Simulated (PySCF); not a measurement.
**NMR shielding calculation of C$_{4}$H$_{13}$FN$_{2}$Si**

- system: C$_{4}$H$_{13}$FN$_{2}$Si
- method: GIAO PBE0/pcSseg-1 NMR shielding, non-relativistic, IEF-PCM cyclohexane (PySCF 2.14.0)

The geometry comes from this level: PBE0-D3(BJ)/def2-SVP. It belongs to a series of runs on one base structure; here: solvent cyclohexane. Figures and captions count atoms from 1; the log counts them from 0 in places.

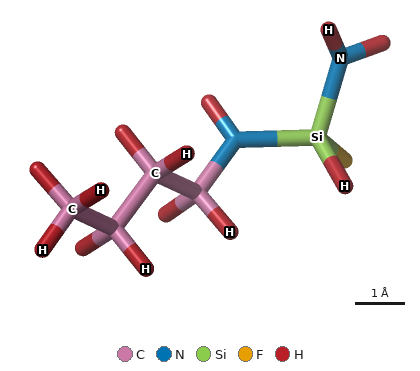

Figure 1. The structure as given in the input (stick view, seen at a tilt). Bond lengths as drawn: C–C 1.52 Å, C–H 1.10 to 1.11 Å, C–N 1.44 Å, F–Si 1.63 Å, H–N 1.01 to 1.02 Å, H–Si 1.49 Å and N–Si 1.70 to 1.71 Å.

### Input
```
{"job": {"kind": "nmr", "xc": "PBE0", "basis": "pcSseg-1", "solvent": "cyclohexane", "pop": false}, "charge": 0, "multiplicity": 1}
C     -3.413707     0.735444    -0.179887
C     -2.351370    -0.225615     0.329080
C     -0.950826     0.105358    -0.165065
C      0.115571    -0.859428     0.335870
N      1.439831    -0.544003    -0.147463
Si     2.843977    -0.269499     0.779641
N      3.872692     0.751042    -0.131388
F      3.778341    -1.577242     1.064690
H     -3.459888     0.733246    -1.280911
H     -3.201203     1.769133     0.137056
H     -4.414275     0.472022     0.195115
H     -2.609315    -1.256746     0.028365
H     -2.354142    -0.228719     1.433693
H     -0.941370     0.109679    -1.271109
H     -0.669946     1.128072     0.142339
H      0.134592    -0.834744     1.439014
H     -0.173724    -1.894402     0.067713
H      1.548280    -0.613907    -1.154300
H      2.383282     0.147655     2.132627
H      3.546145     1.633332    -0.504273
H      4.872805     0.749119     0.028345
```

The first line tells a small driver script what to run in PySCF; the rest is the geometry in Å.

Run as:
```bash
OMP_NUM_THREADS=1 python <driver script> task.json out
```

### Output
```
coarse grid: 17240 points
cycle   1  E = -658.4773182764  dE =  5.969e-01  |g| = 7.425e-01  |ddm| = 3.913e+00
cycle   2  E = -658.4111714344  dE =  6.615e-02  |g| = 9.895e-01  |ddm| = 1.234e+00
cycle   3  E = -658.5853033459  dE = -1.741e-01  |g| = 6.086e-02  |ddm| = 7.110e-01
cycle   4  E = -658.5857711714  dE = -4.678e-04  |g| = 3.386e-02  |ddm| = 6.051e-02
cycle   5  E = -658.5859834819  dE = -2.123e-04  |g| = 6.352e-03  |ddm| = 2.660e-02
cycle   6  E = -658.5859905156  dE = -7.034e-06  |g| = 2.392e-03  |ddm| = 6.278e-03
final grid: 160184 points
cycle   7  E = -658.6326436857  dE = -3.833e-05  |g| = 1.025e-02  |ddm| = 2.466e-02
cycle   8  E = -658.6326275210  dE =  1.616e-05  |g| = 1.359e-02  |ddm| = 1.810e-02
cycle   9  E = -658.6326675448  dE = -4.002e-05  |g| = 9.325e-04  |ddm| = 9.974e-03
cycle  10  E = -658.6326677030  dE = -1.582e-07  |g| = 2.541e-04  |ddm| = 7.843e-04
cycle  11  E = -658.6326677141  dE = -1.110e-08  |g| = 6.487e-05  |ddm| = 2.057e-04
cycle  12  E = -658.6326677148  dE = -6.596e-10  |g| = 2.328e-05  |ddm| = 6.007e-05
```

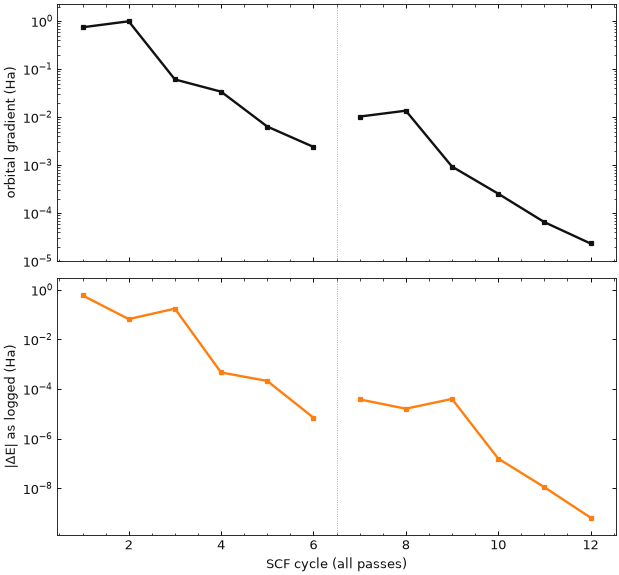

Figure 2. Convergence of the self-consistent field: orbital gradient and size of the energy change against the SCF cycle. The dotted line marks the change from a coarse to the final integration grid. The first 6 cycles use a coarse grid, the final grid takes over at cycle 7, and the field converges after 12 cycles in all.

```
converged SCF energy = -658.6326677148

GIAO shielding tensors (ppm)
atom      isotropic    diamagn.    paramagn.     s11        s22        s33       span
  0 C      168.215     243.952     -75.737    156.852    161.567    186.227     29.375
  1 C      161.496     247.570     -86.074    152.087    160.247    172.153     20.066
  2 C      142.208     251.405    -109.197    115.586    138.186    172.851     57.265
  3 C      141.067     245.240    -104.173    112.387    143.150    167.664     55.278
  4 N      200.919     326.048    -125.130    177.470    187.513    237.773     60.303
  5 Si     383.004     878.832    -495.827    358.744    371.283    418.986     60.242
  6 N      244.925     317.367     -72.443    205.240    258.621    270.913     65.673
  7 F      322.524     468.036    -145.512    273.806    303.781    389.983    116.177
  8 H       30.372      28.267       2.105     26.224     28.593     36.300     10.076
  9 H       30.347      28.574       1.773     26.168     28.721     36.150      9.982
 10 H       30.061      25.626       4.435     25.466     27.229     37.487     12.021
 11 H       30.166      30.998      -0.832     25.119     30.216     35.163     10.044
 12 H       30.204      31.403      -1.199     25.091     30.360     35.161     10.070
 13 H       30.107      34.558      -4.451     25.932     31.566     32.824      6.892
 14 H       30.133      34.852      -4.719     26.178     31.355     32.867      6.689
 15 H       28.617      33.369      -4.752     23.389     30.883     31.579      8.190
 16 H       28.457      31.676      -3.219     22.033     29.678     33.661     11.628
 17 H       29.936      35.169      -5.233     22.332     30.241     37.235     14.904
 18 H       26.590      31.028      -4.438     23.280     25.222     31.269      7.988
 19 H       30.719      32.461      -1.743     23.221     27.448     41.487     18.266
 20 H       30.576      25.952       4.624     23.176     26.018     42.534     19.358
```

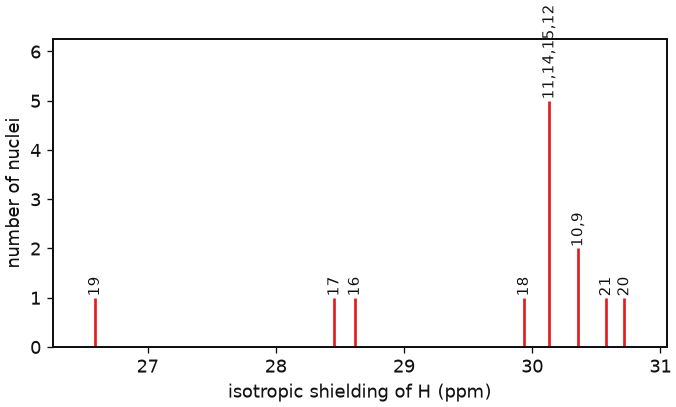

Figure 3. Isotropic shieldings of the hydrogen nuclei in this fixed geometry, labelled by atom number; shielding grows to the right, so chemical shift grows to the left. The least shielded is H19 (26.6 ppm), the most shielded H20 (30.7 ppm).

### Results in brief

- outcome: converged
- total energy: −658.632668 hartree
- HOMO: −7.01 eV
- LUMO: 1.50 eV
- dipole moment: 2.66 D
- isotropic shielding, C: 141.1 to 168.2 ppm
- isotropic shielding, N: 200.9 to 244.9 ppm
- isotropic shielding, Si: 383.0 ppm
- isotropic shielding, F: 322.5 ppm
- isotropic shielding, H: 26.6 to 30.7 ppm
- hardware: 1 CPU thread, shared host
- wall time: 17 s
- peak memory: 1.2 GiB

Hardware used: one thread of AMD EPYC 9R45. The machine was shared with other jobs.
